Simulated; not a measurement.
# C2H6OSi (SMILES CC[SiH]=O): what the fields show

```xyz
10

C    -1.0483    0.6825   -0.3465
C    -0.2365   -0.2900    0.5366
Si    1.5202   -0.6534   -0.0674
O     2.2365   -2.0372   -0.0694
H    -1.2570    0.2531   -1.3481
H    -2.0263    0.9204    0.1206
H    -0.5175    1.6453   -0.5020
H    -0.7527   -1.2640    0.6714
H    -0.1151    0.1339    1.5617
H     2.1967    0.6094   -0.5568
```

All numbers below come from RKS revPBE/def2-SVP.

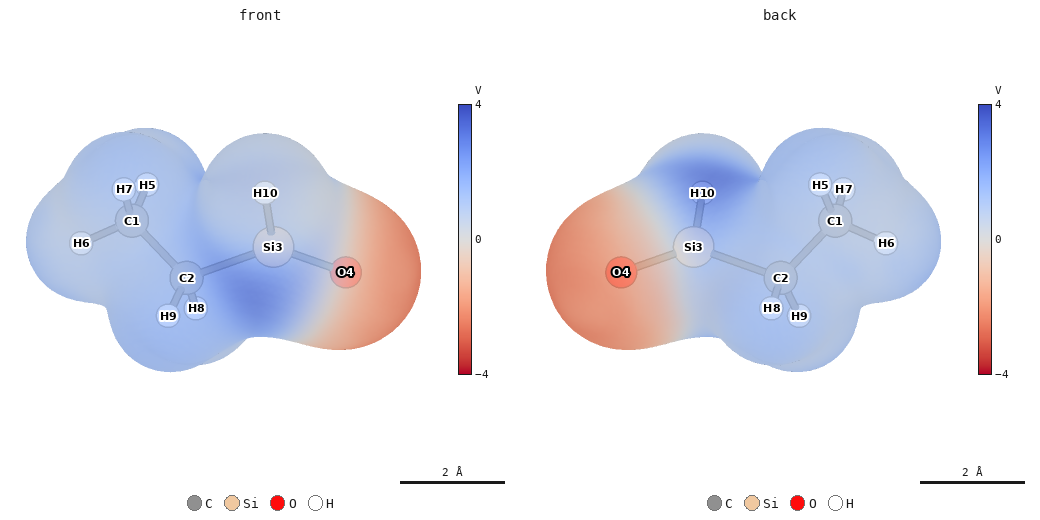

Figure 1. The molecular electrostatic potential painted on the density surface at 0.004 e/bohr³, seen from the front and from behind; red is negative and blue positive.

Q: Which sites attract a positive test charge, and which a negative one?

A: A positive charge is drawn to the negative regions and a negative charge to the positive ones. The most negative region (about −2.4 V) lies over O4, the most positive (about +3.0 V) over Si3. O4 is a likely acceptor of a hydrogen bond.

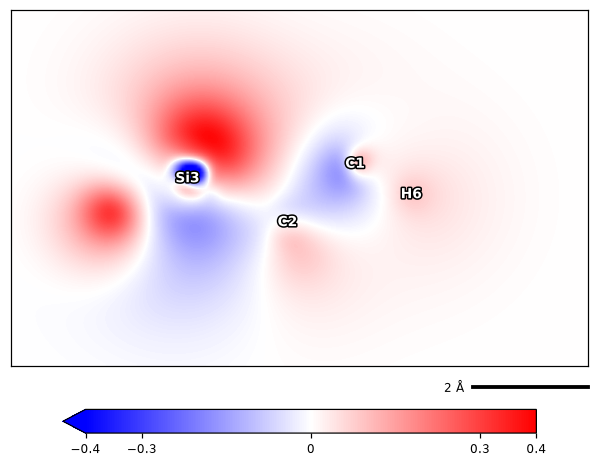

Figure 2. One frontier orbital on the plane of atoms C2, C1 and H6 (values in Å⁻³ᐟ²; the overall sign is arbitrary).

Q: Which orbital is it: HOMO or LUMO?

A: The LUMO, at −2.18 eV. Its weight (Hirshfeld) is mainly on Si3 (about 60 %) and O4 (about 20 %).

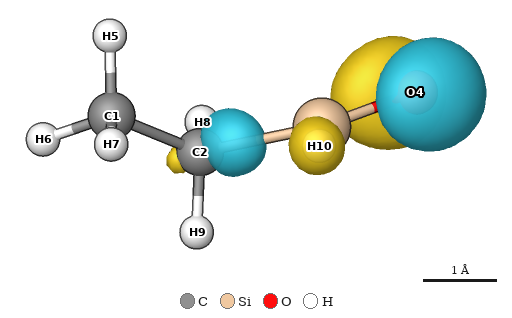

Figure 3. One frontier orbital at ±0.2 Å⁻³ᐟ² (yellow and cyan are the two phases), seen from one side.

Q: Which orbital is it: HOMO or LUMO?

A: The HOMO, at −5.98 eV. By Hirshfeld shares it lies mainly on O4 (about 70 %) and C2 (about 5 %); largely a lone pair of O4.

Cost: the revPBE/def2-SVP relaxation behind this (10 atoms in its input) took 42 s (wall time) on one thread of Arm Neoverse V1, with a peak memory of 0.12 GiB. Launch command: `dft run input.yaml --threads 1 --pin off --max-ram 2048MiB --backend cpu --events-out ev --progress --plain --runs-dir out`. The host was shared with other jobs. The program was a development build.
